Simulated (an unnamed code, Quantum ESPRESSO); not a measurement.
# Are band offsets transitive? CuCl, GaP and ZnS

Method. Quantum ESPRESSO 7.5, LDA with GBRV files. Each pair is a 5 + 5 layer (110) superlattice with atoms on ideal cubic sites at the pair's mean lattice constant; bulk valence tops are placed on the mean potential of each half. An offset X/Y is the valence top of Y less that of X.

```tsv
interface	a (Å)	valence offset (eV)
CuCl/GaP	5.356	+0.321
GaP/ZnS	5.37	−1.000
```

To predict: What is the offset CuCl/ZnS, computed at a = 5.326 Å?

**Worked estimate.** If offsets were properties of the bulk crystals alone, they would add: +0.321 + (−1.000) = −0.679 eV.

**Check.** −0.634 eV; the sum misses by −0.045 eV. The rule holds within 0.05 eV. The three lattice constants differ by up to 0.8 %, so strain shifts of the valence tops enter the miss along with interface dipoles.

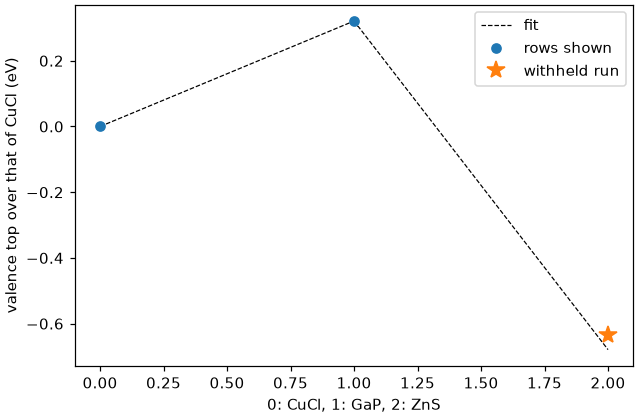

The rows shown, the fit and the withheld run.

Caveats: No interface relaxation, no spin-orbit coupling, thickness untested.

Wall times in the study that this comes from, which may hold more runs than are used here (LDA), on shared hosts:

| program | run | formula | atoms | k-mesh | cutoff | hardware | runs | wall time |
| --- | --- | --- | --- | --- | --- | --- | --- | --- |
| Quantum ESPRESSO's pw.x | SCF | various | 4 to 20 | 6×8×1 to 6×8×8 | 40 Ry | 4 MPI ranks of Arm Neoverse V1 | 6 | 18 s to 36 min each |
| Quantum ESPRESSO's pw.x | bands at fixed density | CuCl; GaP; ZnS | 4 | – | 40 Ry | 4 MPI ranks of Arm Neoverse V1 | 4 | 23 to 29 s each |
| Quantum ESPRESSO's average.x | – | various | 4 to 20 | – | – | 1 thread of Arm Neoverse V1 | 6 | 0.47 to 0.55 s each |
| Quantum ESPRESSO's pw.x | SCF | CuCl; ZnS; ZnCuSCl | 4 to 20 | 6×8×1 to 6×8×8 | 40 Ry | 4 MPI ranks of Intel Xeon Platinum 8223CL at 3.00GHz (Skylake/Cascade Lake) | 3 | 22 s to 30 min each |
| Quantum ESPRESSO's pw.x | bands at fixed density | CuCl; ZnS | 4 | – | 40 Ry | 4 MPI ranks of Intel Xeon Platinum 8223CL at 3.00GHz (Skylake/Cascade Lake) | 2 | 18 to 20 s each |
| Quantum ESPRESSO's average.x | – | CuCl; ZnS; ZnCuSCl | 4 to 20 | – | – | 1 thread of Intel Xeon Platinum 8223CL at 3.00GHz (Skylake/Cascade Lake) | 3 | 0.72 to 0.95 s each |

Each time is that of one step. Some steps read the files of earlier runs, which need not all be listed here.

[Logs are printed without paths, hosts, clocks, repeated set-up lines and the standing remarks that a program may print on its own settings, such as how far it seeks lower states.]
